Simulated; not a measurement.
Ge wire along [110], 23 atoms a period, H-terminated: electronic bands.

Method: DFT PBE, plane waves, PAW; bands of a perfect wire; PAW set soft_1. Settings: cutoff 420 eV, 1×1×20 k-mesh, Fermi-Dirac occupations, smearing width 0.05 eV, PAW set soft 1. The program's warnings: k point list ram cut and xc potential rough in thin density.

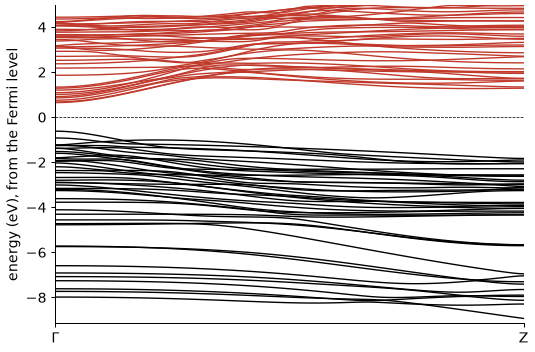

Electronic bands along the path; lines of filled and empty bands in two colours.

What are the main numbers here, and why do they look so?

The path shows a direct gap of 1.27 eV (valence top at Γ, conduction bottom at Γ). The 338 valence electrons fill 169 bands exactly, which allows a gap.

The electronic bands at the labelled points (eV, zero at the Fermi level; v1 is the highest filled band, c1 the lowest empty one):

| point | v4 | v3 | v2 | v1 | c1 | c2 | c3 | c4 |
| --- | --- | --- | --- | --- | --- | --- | --- | --- |
| Γ | -1.24 | -1.23 | -0.92 | -0.62 | 0.65 | 0.68 | 0.75 | 0.86 |
| Z | -2.05 | -1.99 | -1.90 | -1.83 | 1.29 | 1.34 | 1.61 | 1.64 |

Run time: 16 min on 4 threads of Arm Neoverse V2, shared host (SCF, bands and DOS, PBE, Ge23H16, 39 atoms, k-mesh 1×1×20, cutoff 420 eV).

[Hosts, paths, dates, database ids (printed as entryN), source tags and the programs' standing remarks are cut or masked in the printed files.]
